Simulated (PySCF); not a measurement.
**NMR shielding calculation, with input and output: C6H11ClO**

C6H11ClO (2-methylvaleryl chloride), computed with GIAO PW91/def2-SVP NMR shielding, non-relativistic, gas phase (PySCF 2.14.0).

The geometry comes from this level: GFN2-xTB. It belongs to a series of runs on one base structure; here: PW91/def2-SVP; guess vsap; level_shift 0.1. Figures and captions count atoms from 1; the log counts them from 0 in places.

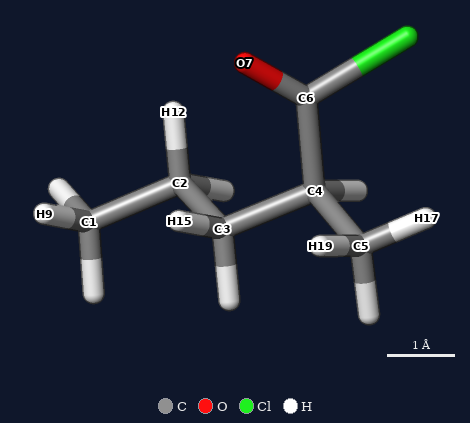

The input geometry (stick view, seen at a tilt; atoms are numbered from 1 in the order of the input).

Input file
```
{"job": {"kind": "nmr", "xc": "PW91", "basis": "def2-SVP", "pop": true, "scf": {"guess": "vsap", "level_shift": 0.1}}, "charge": 0, "multiplicity": 1}
C      2.725663     0.370783     0.398275
C      1.385585    -0.299256     0.676815
C      0.294824     0.234735    -0.249996
C     -1.066079    -0.419716     0.007110
C     -2.097179    -0.002111    -1.051622
C     -1.609825     0.008239     1.336496
O     -1.382830     0.993112     1.950804
Cl    -2.801180    -1.153583     1.967186
H      2.648337     1.445135     0.547448
H      3.492323    -0.013076     1.066617
H      3.041224     0.187828    -0.626755
H      1.100866    -0.115940     1.714352
H      1.482277    -1.379376     0.541968
H      0.579424     0.047525    -1.287341
H      0.201769     1.313488    -0.112882
H     -0.969077    -1.508665    -0.006009
H     -3.058691    -0.470359    -0.856726
H     -1.752885    -0.307488    -2.036308
H     -2.224350     1.077977    -1.045550
```

The first line tells a small driver script what to run in PySCF; the rest is the geometry in Å.

Run on 1 CPU thread, shared host.

Command:
```bash
OMP_NUM_THREADS=1 python <driver script> task.json out
```

Log
```
final grid: 149296 points
cycle   1  E = -752.3329046641  dE =  1.457e+01  |g| = 8.159e+00  |ddm| = 2.858e+01
cycle   2  E = -721.4731906528  dE =  3.086e+01  |g| = 1.086e+01  |ddm| = 3.293e+01
cycle   3  E = -767.3249985919  dE = -4.585e+01  |g| = 3.249e+00  |ddm| = 1.926e+01
cycle   4  E = -768.1842968142  dE = -8.593e-01  |g| = 2.873e+00  |ddm| = 6.613e+00
cycle   5  E = -769.8177292568  dE = -1.633e+00  |g| = 1.252e+00  |ddm| = 3.569e+00
cycle   6  E = -770.1633817128  dE = -3.457e-01  |g| = 3.251e-01  |ddm| = 1.362e+00
cycle   7  E = -770.1798825996  dE = -1.650e-02  |g| = 1.160e-01  |ddm| = 3.555e-01
cycle   8  E = -770.1830234923  dE = -3.141e-03  |g| = 3.443e-02  |ddm| = 1.241e-01
cycle   9  E = -770.1833570178  dE = -3.335e-04  |g| = 9.341e-03  |ddm| = 5.055e-02
cycle  10  E = -770.1833857244  dE = -2.871e-05  |g| = 2.798e-03  |ddm| = 1.898e-02
cycle  11  E = -770.1833880124  dE = -2.288e-06  |g| = 5.741e-04  |ddm| = 4.732e-03
cycle  12  E = -770.1833880850  dE = -7.252e-08  |g| = 2.253e-04  |ddm| = 1.002e-03
cycle  13  E = -770.1833880960  dE = -1.105e-08  |g| = 7.988e-05  |ddm| = 3.074e-04
cycle  14  E = -770.1833880978  dE = -1.753e-09  |g| = 2.498e-05  |ddm| = 1.315e-04
cycle  15  E = -770.1833880979  dE = -1.469e-10  |g| = 7.194e-06  |ddm| = 3.080e-05
level shift removed, Fock matrix diagonalised once more
converged SCF energy = -770.1833880979

GIAO shielding tensors (ppm)
atom      isotropic    diamagn.    paramagn.     s11        s22        s33       span
  0 C      174.984     244.057     -69.073    164.048    169.259    191.645     27.597
  1 C      165.785     248.232     -82.447    151.979    167.530    177.846     25.867
  2 C      150.948     250.512     -99.563    131.364    145.168    176.313     44.950
  3 C      136.060     253.379    -117.319    117.544    125.109    165.526     47.982
  4 C      168.161     244.688     -76.527    151.758    163.010    189.715     37.957
  5 C       10.891     259.193    -248.303    -75.989     49.371     59.289    135.279
  6 O     -173.670     397.986    -571.656   -511.509   -284.796    275.294    786.803
  7 Cl     504.601    1144.014    -639.413    142.308    440.600    930.895    788.588
  8 H       30.871      30.285       0.586     26.858     29.408     36.346      9.488
  9 H       30.607      26.988       3.619     26.237     27.991     37.591     11.354
 10 H       30.955      30.093       0.862     27.067     29.242     36.555      9.488
 11 H       30.151      33.298      -3.147     25.104     31.582     33.767      8.664
 12 H       30.538      32.826      -2.289     25.665     30.914     35.034      9.369
 13 H       30.596      35.519      -4.923     25.762     31.884     34.142      8.379
 14 H       30.001      35.847      -5.846     26.911     30.475     32.615      5.704
 15 H       28.839      33.797      -4.957     25.986     29.185     31.347      5.361
 16 H       29.956      28.020       1.937     25.286     29.552     35.031      9.746
 17 H       30.474      30.539      -0.065     26.649     28.590     36.183      9.534
 18 H       30.680      30.750      -0.070     27.362     29.199     35.478      8.116
```

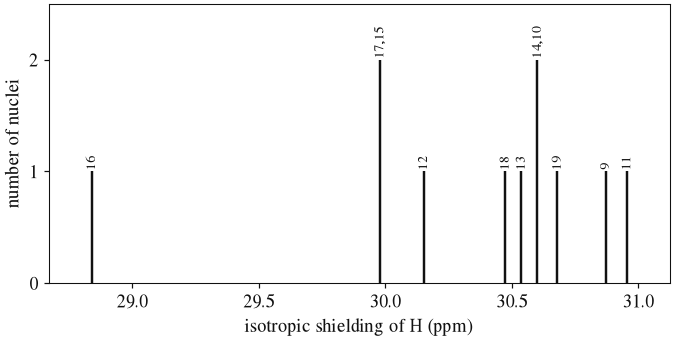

Isotropic shieldings of the hydrogen nuclei in this fixed geometry, labelled by atom number; shielding grows to the right, so chemical shift grows to the left. The least shielded is H16 (28.8 ppm), the most shielded H11 (31.0 ppm).

Results in brief

```csv
quantity,value
outcome,converged
total energy,−770.183388 hartree
HOMO,−6.72 eV
LUMO,−1.87 eV
dipole moment,2.57 D
"isotropic shielding, C",10.9 to 175.0 ppm
"isotropic shielding, O",−173.7 ppm
"isotropic shielding, Cl",504.6 ppm
"isotropic shielding, H",28.8 to 31.0 ppm
wall time,48 s
peak memory,0.78 GiB
```

Settings chosen away from the usual ones: PW91/def2-SVP; guess vsap; level_shift 0.1.

Hardware used: one thread of Arm Neoverse V1. The machine was shared with other jobs.
